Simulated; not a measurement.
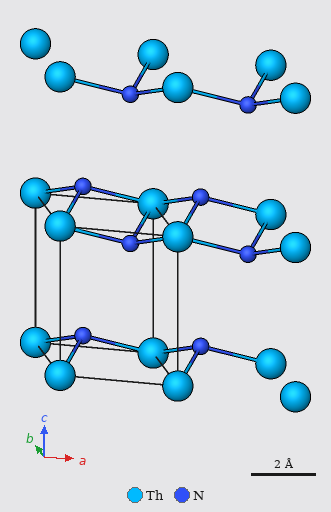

Crystalline ThN2 (built on the CdI2 type), before the relaxation. The picture is a ball-and-stick view of the cell of the calculation, repeated 2 × 1 × 2 with one cell outlined, seen slightly off an axis.

Case: volume × 1.020.

Theory: DFT PBEsol, scalar-relativistic, plane waves, PAW.

Input file:
```yaml
crystal:
  lattice:
    - [3.8884628108, 0.0, 0.0]
    - [-1.9442314054, 3.3675075758, 0.0]
    - [0.0, 0.0, 4.8579895116]
  atoms:
    - { symbol: Th, position: [0.0, 0.0, 0.0] }
    - { symbol: "N", position: [0.3333333333, 0.6666666667, 0.1424381325] }
    - { symbol: "N", position: [0.6666666667, 0.3333333333, 0.8575618675] }
basis:
  ecutwfc: 420
  ecutrho_ratio: 4
kpoints:
  mp_grid: { grid: [10, 10, 6] }
hamiltonian:
  xc: pbesol
scf:
  occupations: { method: gaussian, width: 0.05 }
output:
  forces: true
  stress: true
  eigenvalues: true
relax:
  f_tol: 0.01
  max_steps: 40
  cell: { stress_tol: 0.1, fix: [volume] }
```

Run as
```bash
dft run input.yaml --threads 4 --pin off --max-ram 4096MiB --backend cpu --events-out ev --progress --plain --runs-dir out
```

Predict the outcome.

Answer. After 2 accepted moves (3 points after the start) the energy has fallen by 2.5 meV per atom. The largest force component goes from 0.096 to 0.0066 eV/Å. Pressure: −2.56 GPa at the start and −0.66 GPa at the end. The SCF was repeated once at an unchanged geometry on a basis and grid sized afresh for the cell, which shifted the energy by 0.1 meV per atom at most. The largest moves relative to the cell, 0.018 Å, are those of N2 and N3. N3 goes along +c. Th stays in place. The drawn cell changes at constant volume: a = b 3.888 → 3.865 Å (−0.6 %), c 4.858 → 4.918 Å (+1.2 %). Among the contacts that change: Th1–N2 2.349 → 2.333 Å. The space group stays P-3m1 (No. 164).

The structure at the end:

```xyz
3
Lattice="3.8646 0.0000 0.0000 -1.9323 3.3469 0.0000 0.0000 0.0000 4.9181" Properties=species:S:1:pos:R:3 pbc="T T T"
Th    3.8646    0.0000    4.9181
N     0.0000    2.2312    0.6830
N     1.9323    1.1156    4.2351
```

The end point in the same view:

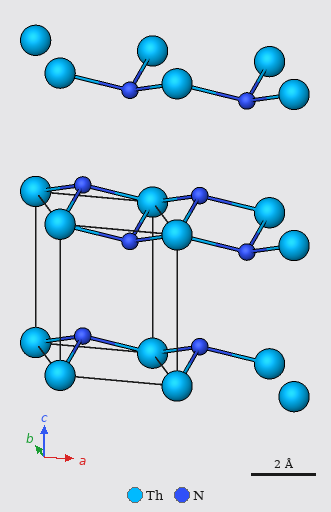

Timing: the PBEsol fixed-volume relaxation behind this (3 atoms in its input) needed 5.8 s on 4 threads (processor not recorded). The program was a development build.
